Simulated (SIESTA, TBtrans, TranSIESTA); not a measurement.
# Green-function transport: 2 layers of MgO(001) between V(100) leads, part 3 of 5

How does 2 layers of MgO(001) between V(100) leads carry current as the voltage rises? The current runs along the third cell vector; the first and last atoms are layers of the leads.

SIESTA 5.4.2, TranSIESTA 5.4.2 and TBtrans 5.4.2; PBEsol, numerical atomic orbitals (SZP), PseudoDojo norm-conserving files converted to PSML; Green functions with half-infinite leads (the session's first sound run).

So far, transmission at the Fermi level: step 4 (transmission at zero bias, case first run) 0.0563. Also open channels of the lead: step 4 2.56.

**5. The open system under bias, bias -0.3 V**

This step: PBEsol, numerical atomic orbitals (SZP), PseudoDojo norm-conserving files converted to PSML; open system by non-equilibrium Green functions (TranSIESTA 5.4.2).

The lower lead's level is set to -0.15 eV and the upper one's to +0.15 eV. The run starts from the density of the voltage before, since a large jump in bias often fails to converge.

File DEV.fdf:

```
SystemLabel DEV
NumberOfAtoms 20
NumberOfSpecies 3
%block ChemicalSpeciesLabel
  1 23 V
  2 8 O
  3 12 Mg
%endblock ChemicalSpeciesLabel
LatticeConstant 1.0 Ang
%block LatticeVectors
  2.990000 0.000000 0.000000
  0.000000 2.990000 0.000000
  0.000000 0.000000 28.845000
%endblock LatticeVectors
AtomicCoordinatesFormat Ang
%block AtomicCoordinatesAndAtomicSpecies
  0.000000 0.000000 0.747500 1
  1.495000 1.495000 2.242500 1
  0.000000 0.000000 3.737500 1
  1.495000 1.495000 5.232500 1
  0.000000 0.000000 6.727500 1
  1.495000 1.495000 8.222500 1
  0.000000 0.000000 9.717500 1
  1.495000 1.495000 11.212500 1
  1.495000 1.495000 13.362500 2
  0.000000 0.000000 13.362500 3
  0.000000 0.000000 15.482500 2
  1.495000 1.495000 15.482500 3
  0.000000 0.000000 17.632500 1
  1.495000 1.495000 19.127500 1
  0.000000 0.000000 20.622500 1
  1.495000 1.495000 22.117500 1
  0.000000 0.000000 23.612500 1
  1.495000 1.495000 25.107500 1
  0.000000 0.000000 26.602500 1
  1.495000 1.495000 28.097500 1
%endblock AtomicCoordinatesAndAtomicSpecies
XC.Functional GGA
XC.Authors PBEsol
PAO.BasisSize SZP
PAO.EnergyShift 0.01 Ry
PAO.SplitNorm 0.15
Mesh.Cutoff 300 Ry
ElectronicTemperature 300 K
Spin non-polarized
MaxSCFIterations 120
SCF.MustConverge true
SCF.DM.Tolerance 0.002
SCF.H.Tolerance 0.03 eV
TS.SCF.DM.Tolerance 0.0001
TS.SCF.H.Tolerance 3.675e-04 Ry
SCF.Mixer.Method Pulay
SCF.Mixer.Weight 0.05
SCF.Mixer.History 4
WriteMullikenPop 1
%block kgrid.MonkhorstPack
  10 0 0 0.0
  0 10 0 0.0
  0 0 2 0.0
%endblock kgrid.MonkhorstPack
%block TS.Elecs
  Left
  Right
%endblock TS.Elecs
%block TS.Elec.Left
  HS ELEC.TSHS
  DM-init bulk
  chemical-potential Left
  semi-inf-direction -A3
  electrode-position 1
  bulk true
  Eta 0.0001 eV
  Out-of-core true
  tbt.Out-of-core false
%endblock TS.Elec.Left
%block TS.Elec.Right
  HS ELEC.TSHS
  DM-init bulk
  chemical-potential Right
  semi-inf-direction +A3
  electrode-position end -1
  bulk true
  Eta 0.0001 eV
  Out-of-core true
  tbt.Out-of-core false
%endblock TS.Elec.Right
%block TS.ChemPots
  Left
  Right
%endblock TS.ChemPots
%block TS.ChemPot.Left
  mu V/2
  contour.eq
    begin
      C-Left
      T-Left
    end
%endblock TS.ChemPot.Left
%block TS.Contour.C-Left
  part circle
  from -100.0 eV + V/2 to -10 kT + V/2
  points 40
  method g-legendre
%endblock TS.Contour.C-Left
%block TS.Contour.T-Left
  part tail
  from prev to inf
  points 10
  method g-fermi
%endblock TS.Contour.T-Left
%block TS.ChemPot.Right
  mu -V/2
  contour.eq
    begin
      C-Right
      T-Right
    end
%endblock TS.ChemPot.Right
%block TS.Contour.C-Right
  part circle
  from -100.0 eV - V/2 to -10 kT - V/2
  points 40
  method g-legendre
%endblock TS.Contour.C-Right
%block TS.Contour.T-Right
  part tail
  from prev to inf
  points 10
  method g-fermi
%endblock TS.Contour.T-Right
TS.Elecs.Neglect.Principal true
TS.Contours.Eq.Pole 2.5 eV
%block TS.Contours.nEq
  neq
%endblock TS.Contours.nEq
%block TS.Contour.nEq.neq
  part line
  from -|V|/2 - 5 kT to |V|/2 + 5 kT
  delta 0.02 eV
  method mid-rule
%endblock TS.Contour.nEq.neq
Diag.ParallelOverK true
SaveElectrostaticPotential true
DM.UseSaveDM true
SolutionMethod transiesta
TS.Voltage -0.3 eV
TS.SCF.dQ.Converge false
TS.Contours.nEq.Eta 0.005 eV
```

Started as:

```bash
$ OMP_NUM_THREADS=1 mpirun -n 4 siesta DEV.fdf > main.scf-0.3.out
```

What it wrote:

```text
[set-up: chosen lines alone; mixer, timer, moment and ruler lines and repeats of a warning are left out throughout]
                           *  WELCOME TO SIESTA  *
reinit: Reading from file DEV.fdf
reinit: System Label: DEV
Semicore shell(s) with  8 electrons included in the valence for V
Semicore shell(s) with  8 electrons included in the valence for Mg
# WARNING: This information might be incomplete!
siesta: System type = bulk
initatomlists: Number of atoms, orbitals, and projectors:     20   242   330
redata: Spin configuration                          = none
redata: Mesh Cutoff                                 =   300.0000 Ry
redata: Max. number of SCF Iter                     =      120
Total number of electrons:   240.000000
siesta: k-grid: Number of k-points = 116
Electrode: Left has very few k-points in the semi-infinite direction, at least 20 is recommended.
ts: Voltage                                         =   -0.3000 Volts
ts: Electronic temperature                          =  300.000000 K
ts: Solution method                                 =    BTD
ts:           >> Electrodes <<
ts: >> Left
ts:   Semi-infinite direction for electrode         = negative wrt. E3
ts:   Chemical shift                                =   -0.150000 eV
ts:   Electronic temperature                        =  300.000000 K
ts:   Bulk H, S in electrode region                 =    T
ts: >> Right
ts:   Semi-infinite direction for electrode         = positive wrt. E3
ts:   Chemical shift                                =    0.150000 eV
ts:   Electronic temperature                        =  300.000000 K
ts:   Bulk H, S in electrode region                 =    T
ts:            >> Residual contour <<
ts:    Number of poles                              =   16
ts:    Number of poles                              =   16
ts:          >> Equilibrium contour <<
ts:         >> non-Equilibrium contour <<
 Left principal cell is perfect!
 Right principal cell is perfect!
Attempting to read DM, EDM from TSDE file... Succeeded...
                     *  WELCOME TO TRANSIESTA  *
InitMesh: MESH = 32 x 32 x 320 = 327680
InitMesh: Mesh cutoff (required, used) =   300.000   316.563 Ry
[...]
transiesta: Charge distribution, target =    240.00000
Total charge                  [Q]  :    239.99780
Device                        [D]  :     83.29247
Left                          [E1] :    77.34056
Left                 / device [C1] :     0.68239
Right                         [E2] :    77.34056
Right                / device [C2] :     0.68238
Other                         [O]  :      0.65944
Excess charge                [dQ]  : -2.20230E-03
ts-q:         D        E1        C1        E2        C2         dQ
ts-q:    83.574    77.341     0.117    77.341     0.911 -0.571E-01
[...]
iscf     Eharris(eV)        E_KS(eV)     FreeEng(eV)     dDmax    Ef(eV) dHmax(eV)
ts-scf:    1   -46246.205689   -46309.711519   -46309.711519  0.095531 -6.646342 41.631474
ts-q:   138.467    77.341     1.327    77.341  -109.238 -0.541E+02
ts-scf:    2   234093.906024    33149.808557    33149.808557 19.668544 -6.646342**********
ts-q:    90.185    77.341     1.335    77.341     1.235  0.810E+01
ts-scf:    3   -39087.960444   -45893.387069   -45893.387069 19.522111 -6.646342347.297851
ts-q:    83.356    77.341     1.232    77.341     1.242  0.117E+01
ts-scf:    4   -46372.038437   -46358.355287   -46358.355287  0.710589 -6.646342 26.265919
ts-q:    83.460    77.341     0.978    77.341     1.066  0.845E+00
ts-scf:    5   -46353.485893   -46357.598528   -46357.598528  0.079771 -6.646342 22.633661
ts-q:    83.594    77.341     0.369    77.341     0.798  0.103E+00
ts-scf:    6   -46304.868411   -46334.970296   -46334.970296  0.076257 -6.646342 24.230317
ts-q:   220.690    77.341  -272.017    77.341    -0.752 -0.137E+03
ts-scf:    7  1334715.512479   331474.123152   331474.123152 34.949151 -6.646342**********
[... cut ...]
[...]
ts-q:    83.300    77.341     0.689    77.341     0.681  0.106E-01
ts-scf:   24   -46344.047190   -46343.591459   -46343.591459  0.001782 -6.646342  0.831470
ts-q:    83.299    77.341     0.675    77.341     0.685  0.799E-03
ts-scf:   25   -46343.149822   -46343.378321   -46343.378321  0.001150 -6.646342  0.240822
ts-q:    83.295    77.341     0.680    77.341     0.679 -0.613E-02
ts-scf:   26   -46343.209797   -46343.300482   -46343.300482  0.003167 -6.646342  0.506576
ts-q:    83.305    77.341     0.674    77.341     0.673 -0.677E-02
ts-scf:   27   -46342.914819   -46343.109015   -46343.109015  0.002062 -6.646342  0.235434
ts-q:    83.288    77.341     0.673    77.341     0.669 -0.285E-01
[... further lines left out ...]
ts-q:    83.297    77.341     0.679    77.341     0.681 -0.279E-02
ts-scf:   42   -46343.406832   -46343.368129   -46343.368129  0.000514 -6.646342  0.047741
ts-q:    83.296    77.341     0.680    77.341     0.681 -0.185E-02
ts-scf:   43   -46343.458874   -46343.413040   -46343.413040  0.000147 -6.646342  0.043064
ts-q:    83.297    77.341     0.679    77.341     0.681 -0.242E-02
ts-scf:   44   -46343.363013   -46343.388318   -46343.388318  0.000207 -6.646342  0.018778
ts-q:    83.297    77.341     0.679    77.341     0.682 -0.240E-02
ts-scf:   45   -46343.419746   -46343.404021   -46343.404021  0.000134 -6.646342  0.013052
ts-q:    83.297    77.341     0.679    77.341     0.682 -0.213E-02
ts-scf:   46   -46343.417964   -46343.410869   -46343.410869  0.000103 -6.646342  0.014717
ts-q:    83.298    77.341     0.680    77.341     0.681 -0.762E-03
ts-scf:   47   -46343.457037   -46343.433290   -46343.433290  0.000170 -6.646342  0.083394
ts-q:    83.297    77.341     0.679    77.341     0.681 -0.237E-02
ts-scf:   48   -46343.371235   -46343.403118   -46343.403118  0.000176 -6.646342  0.010784
ts-q:    83.297    77.341     0.679    77.341     0.682 -0.225E-02
ts-scf:   49   -46343.415624   -46343.409318   -46343.409318  0.000037 -6.646342  0.009793
ts-q:    83.297    77.341     0.679    77.341     0.682 -0.222E-02
ts-scf:   50   -46343.419537   -46343.414401   -46343.414401  0.000089 -6.646342  0.013745
ts-q:    83.297    77.341     0.679    77.341     0.682 -0.224E-02
ts-scf:   51   -46343.411119   -46343.412785   -46343.412785  0.000090 -6.646342  0.008344
ts-q:    83.296    77.341     0.679    77.341     0.682 -0.240E-02
ts-scf:   52   -46343.416922   -46343.414927   -46343.414927  0.000048 -6.646342  0.010625
ts-q:    83.296    77.341     0.679    77.341     0.682 -0.222E-02
ts-scf:   53   -46343.433390   -46343.424071   -46343.424071  0.000082 -6.646342  0.001928
SCF Convergence by DM+H criterion
max |DM_out - DM_in|         :     0.0000819976
max |H_out - H_in|      (eV) :     0.0019280853
     Q(TS) - Q(dev)          :    -0.0022212113
SCF cycle converged after 53 iterations
[...]
siesta: E_KS(eV) =           -36205.8349
[...]
Max    1.186871    constrained
[...]
Max    1.186871    constrained
[...]
transiesta: Charge distribution, target =    240.00000
Total charge                  [Q]  :    239.99778
Device                        [D]  :     83.29635
Left                          [E1] :    77.34056
Left                 / device [C1] :     0.67914
Right                         [E2] :    77.34056
Right                / device [C2] :     0.68173
Other                         [O]  :      0.65944
Excess charge                [dQ]  : -2.22121E-03
[...]
siesta: Final energy (eV):
siesta:  Band Struct. =   -8326.703677
siesta:       Kinetic =   15853.861207
siesta:       Hartree =    8948.343635
siesta:         Edftu =       0.000000
siesta:       Eso     =       0.000000
siesta:    Ext. field =       0.000000
siesta:         Exch. =   -5223.698755
siesta:         Corr. =    -379.330996
siesta:     Bulk bias =       0.000000
siesta:   Exch.-corr. =   -5603.029751
siesta:  Ion-electron =  -36237.703377
siesta:       Ion-ion =  -19167.306627
siesta:       Ekinion =       0.000000
siesta: D3 dispersion =       0.000000
siesta:         Total =  -36205.834913
ts:         E-dN  =      -0.414735
ts:     Band Stru =   -2996.606151
ts:       Kinetic =    5820.500062
ts:      Ion-elec =  -36341.931389
ts:         Total =  -46343.424071
siesta:         Fermi =      -6.646342
siesta: Atomic forces (eV/Ang):
siesta:      1    0.000000    0.000000    0.020623
siesta:      2   -0.000000   -0.000000   -0.047879
siesta:      3   -0.000001    0.000027   -0.005586
siesta:      4   -0.001223    0.001048   -0.006318
siesta:      5   -0.000310    0.000486   -0.203480
siesta:      6    0.007931    0.002863    0.556604
siesta:      7   -0.008013    0.006989    1.011428
siesta:      8    0.001126   -0.009411   -1.032464
siesta:      9    0.001078   -0.001750    0.121348
siesta:     10    0.000805   -0.001396   -0.861523
siesta:     11   -0.000283    0.000630   -0.350506
siesta:     12    0.000722   -0.000885    1.063696
siesta:     13   -0.000714   -0.001532    1.186871
siesta:     14    0.000142    0.001098   -1.022576
siesta:     15   -0.001483    0.002166   -0.638884
siesta:     16   -0.000060    0.000291    0.248963
siesta:     17    0.000284   -0.000594    0.016920
siesta:     18    0.000019   -0.000043    0.004177
siesta:     19   -0.000000    0.000000   -0.027653
siesta:     20    0.000000   -0.000000    0.000092
siesta: ----------------------------------------
siesta:    Tot    0.000020   -0.000015    0.033853
[...]
WARNING: BASIS_ENTHALPY and BASIS_HARRIS_ENTHALPY files are deprecated. They will be removed in future releases.
[...]
Mulliken Atomic Populations:
Atom #   charge [q] valence [e]  Species
     1    -0.000000   13.000000  V
     2    -0.000000   13.000000  V
     3     0.000006   12.999994  V
     4    -0.000052   13.000052  V
     5     0.001323   12.998677  V
     6    -0.011126   13.011126  V
     7     0.010787   12.989213  V
     8     0.119002   12.880998  V
     9    -0.567626    6.567626  O
    10     0.451864    9.548136  Mg
    11    -0.568827    6.568827  O
    12     0.444370    9.555630  Mg
    13     0.118878   12.881122  V
    14     0.014768   12.985232  V
    15    -0.012126   13.012126  V
    16     0.000974   12.999026  V
    17     0.000003   12.999997  V
    18     0.000003   12.999997  V
    19     0.000000   13.000000  V
    20     0.000000   13.000000  V
--------------------
 Total     0.002221
[...]
Job completed
Job completed
```

Run time: 10 min. Hardware: 4 MPI ranks of Arm Neoverse V1, shared host; peak memory 0.87 GiB.

Numbers from this step:

* excess charge of the open region: -0.00222 e

Electrostatic, planar mean. Table of potential energy less that at 0 V, bias -0.3 V by z:

```tsv
z (Å)	potential energy less that at 0 V, bias -0.3 V (eV)
0	-0.150
2	-0.150
4	-0.149
6	-0.149
8	-0.154
10	-0.155
12	-0.117
14	-0.0298
16	0.0831
18	0.141
20	0.147
22	0.148
24	0.149
26	0.150
28	0.151
```

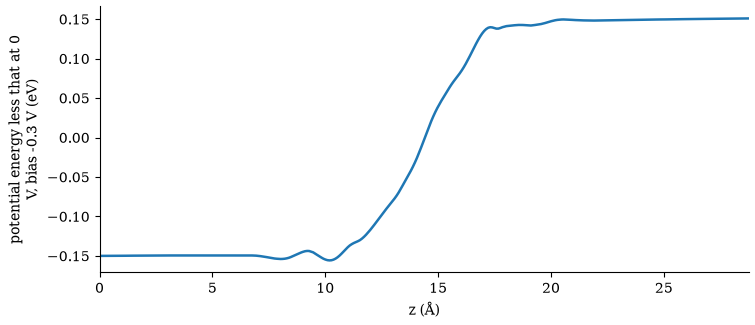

Potential energy less that at 0 V, bias -0.3 V against z.

The open region is not held to a fixed charge; it ends 0.0022 electron under neutrality, which is small. Between means over 1.5 Å inside either lead (below z = 11.2 and above 17.6 Å) the potential energy changes by 96.9 % of the bias.

**6. Transmission and current under bias, bias -0.3 V**

This step: PBEsol, numerical atomic orbitals (SZP), PseudoDojo norm-conserving files converted to PSML; open system by non-equilibrium Green functions (TBtrans 5.4.2).

The transmission is formed anew from the Hamiltonian under bias, and the current is its integral weighted by the difference of the leads' Fermi functions.

File TBT.fdf:

```
TS.Voltage -0.3 eV
%block TBT.k
  18 0 0 0.0
  0 18 0 0.0
  0 0 1 0.0
%endblock TBT.k
%block TBT.Contour.line
  from -1.02 eV to 1.02 eV
  delta 0.04 eV
  method mid-rule
%endblock TBT.Contour.line
TBT.T.Bulk true
TBT.DOS.Gf true
TBT.T.Eig 0
TBT.Elecs.Eta 0.0001 eV
%include DEV.fdf
```

Started as:

```bash
$ OMP_NUM_THREADS=1 mpirun -n 4 tbtrans TBT.fdf > main.tbt-0.3.out
```

What it wrote:

```text
[set-up: chosen lines alone; mixer, timer, moment and ruler lines and repeats of a warning are left out throughout]
                           *  WELCOME TO TBtrans  *
reinit: Reading from file TBT.fdf
reinit: System Label: DEV
tbt: Number of transport k-points = 164
tbt: Electronic temperature (reference)             =  300.0000 K
tbt: Voltage                                        =   -0.3000 Volts
tbt:           >> Electrodes <<
tbt: >> Left
tbt:   Chemical shift                               =   -0.150000 eV
tbt:   Electronic temperature                       =  300.000000 K
tbt:   Electrode self-energy imaginary Eta          =  0.1000E-03 eV
tbt: >> Right
tbt:   Chemical shift                               =    0.150000 eV
tbt:   Electronic temperature                       =  300.000000 K
tbt:   Electrode self-energy imaginary Eta          =  0.1000E-03 eV
ts:              >> TBtrans contour <<
 Left principal cell is perfect!
 Right principal cell is perfect!
Region (8): [A]-device
  [ 7 -- 14 ]
  [ 1 -- 6 ]
  [ 15 -- 20 ]
  [ 10 -- 14 ]
Region (2): [TRI] device region
tbt: [memory] sum of electrode and sparse: 6.058 MB
tbt: Estimated file size of DEV.TBT.nc: 7.826 MB
[...]
Currents (ensure entire Fermi function window):
Left -> Right, V [V] / I [A]: -.300000     V / -.563626E-06 A
Left -> Right, V [V] / P [W]: -.300000     V / -.849048E-07 W
```

Run time: 1.9 min. Hardware: 4 MPI ranks; peak memory 0.18 GiB.

This step gave:

| Item | Value |
| --- | --- |
| transmission at the Fermi level | 0.04748 |
| current | -1.13e-6 A, both spins |

One spin; bias -0.3 V. Table of transmission by energy, zero at the mean Fermi level:

```tsv
energy (eV)	transmission
-1.000	0.0102
-0.880	0.0145
-0.760	0.0197
-0.640	0.0360
-0.520	0.0348
-0.480	0.0382
-0.400	0.0314
-0.360	0.0377
-0.280	0.0405
-0.160	0.0518
-0.120	0.0525
-0.040	0.0429
0.000	0.0475
0.040	0.0495
0.080	0.0582
0.160	0.0452
0.280	0.0162
0.400	0.00980
0.520	0.0129
0.640	0.0102
0.760	0.0144
0.880	0.0263
1.000	0.0137
```

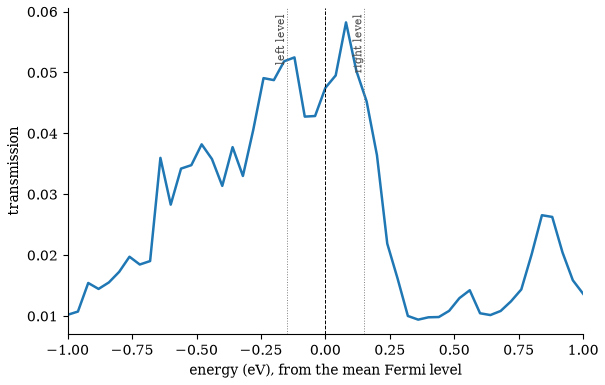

Transmission against energy.

The current is -1.13 μA for both spins, so I/V is 0.0485 G0. TBtrans prints one spin, half of that. By hand: Landauer's sum over the window from -0.15 to 0.15 eV: T at five even points is 0.0520, 0.0428, 0.0475, 0.0571, 0.0465, Simpson's rule gives a mean of 0.0494, and I ≈ 77.48 µS × 0.0494 × -0.3 V = -1.15 μA, with sharp Fermi edges.

**7. Self-consistent junction under bias, bias -0.6 V**

This step: PBEsol, numerical atomic orbitals (SZP), PseudoDojo norm-conserving files converted to PSML; open system by non-equilibrium Green functions (TranSIESTA 5.4.2).

The bias moves on to -0.6 V from the last converged density.

DEV.fdf, as its differences from that of step 5:

```diff
@@ -145,3 +145,3 @@
 SolutionMethod transiesta
-TS.Voltage -0.3 eV
+TS.Voltage -0.6 eV
 TS.SCF.dQ.Converge false
```

Started as:

```bash
$ OMP_NUM_THREADS=1 mpirun -n 4 siesta DEV.fdf > main.scf-0.6.out
```

What it wrote:

```text
[...]
initatomlists: Number of atoms, orbitals, and projectors:     20   242   330
siesta: k-grid: Number of k-points = 116
ts: Voltage                                         =   -0.6000 Volts
Attempting to read DM, EDM from TSDE file... Succeeded...
InitMesh: MESH = 32 x 32 x 320 = 327680
[...]
iscf     Eharris(eV)        E_KS(eV)     FreeEng(eV)     dDmax    Ef(eV) dHmax(eV)
[...]
ts-scf:   70   -46343.413375   -46343.424185   -46343.424185  0.000076 -6.646342  0.029582
ts-q:    83.299    77.341     0.681    77.341     0.678 -0.162E-02
[...]
ts-scf:   72   -46343.436343   -46343.443011   -46343.443011  0.000129 -6.646342  0.006803
ts-q:    83.298    77.341     0.681    77.341     0.678 -0.187E-02
ts-scf:   73   -46343.437759   -46343.440372   -46343.440372  0.000035 -6.646342  0.003901
[...]
SCF Convergence by DM+H criterion
max |DM_out - DM_in|         :     0.0000353345
max |H_out - H_in|      (eV) :     0.0039009314
     Q(TS) - Q(dev)          :    -0.0018700123
SCF cycle converged after 73 iterations
Total charge                  [Q]  :    239.99813
Excess charge                [dQ]  : -1.87001E-03
siesta:         Total =  -36205.851214
siesta:         Fermi =      -6.646342
Job completed
```

Wall time 16 min (4 MPI ranks); peak memory 0.86 GiB.

Electrostatic, planar mean. The potential energy less that at 0 V, bias -0.6 V by z:

```tsv
z (Å)	potential energy less that at 0 V, bias -0.6 V (eV)
0	-0.300
2	-0.297
4	-0.294
6	-0.290
8	-0.308
10	-0.300
12	-0.0617
14	0.0114
16	0.177
18	0.273
20	0.294
22	0.299
24	0.299
26	0.299
28	0.301
```

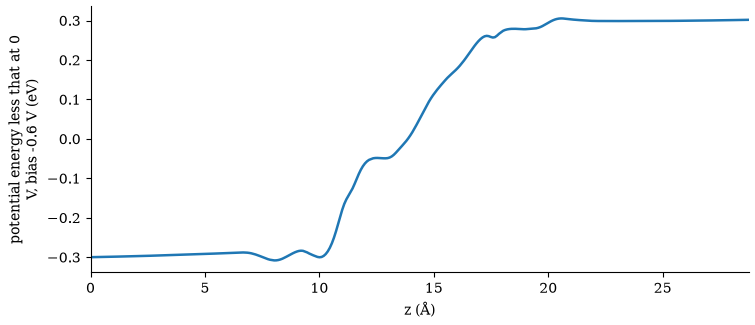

Potential energy less that at 0 V, bias -0.6 V against z.

The open region is not held to a fixed charge; it ends 0.0019 electron under neutrality, which is small. Between means over 1.5 Å inside either lead (below z = 11.2 and above 17.6 Å) the potential energy changes by 88.4 % of the bias.

(Part 3 of 5 ends here.)

[Logs are printed without paths, hosts, clocks, repeated set-up lines and the standing remarks that a program may print on its own settings, such as how far it seeks lower states.]

[Hosts, paths, dates, database ids (printed as entryN), source tags and the programs' standing remarks are cut or masked in the printed files.]

[The hand estimate by Mott's formula is printed only where it lies within 25 % of the full integral.]
